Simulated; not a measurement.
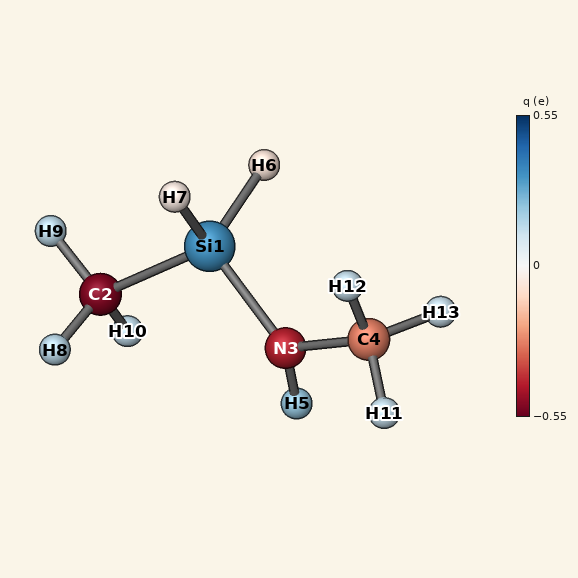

Atoms are coloured by their Mulliken charges. The geometry was computed by an optimisation with PBE0-D4/def2-TZVP. No frequency run is at hand to confirm it as a minimum. Method: RKS PBE0-D4/def2-TZVP.

> Which atom carries the highest charge (most positive or least negative)?

Si1 (0.33 e).

> And the lowest?

C2 (−0.51 e).

Give the Mulliken charges atom by atom.

```tsv
atom	value (e)
Si1	0.33
C2	−0.51
N3	−0.43
C4	−0.28
H5	0.21
H6	−0.07
H7	−0.05
H8	0.14
H9	0.14
H10	0.13
H11	0.13
H12	0.13
H13	0.12
```

Mulliken values depend strongly on the basis set and can even reverse the polarity of a bond.

Run time: the PBE0-D4/def2-TZVP run behind this (13 atoms in its input) needed 2.5 min (wall time) on 4 threads of AMD EPYC. The host was shared, and the program was a development build.
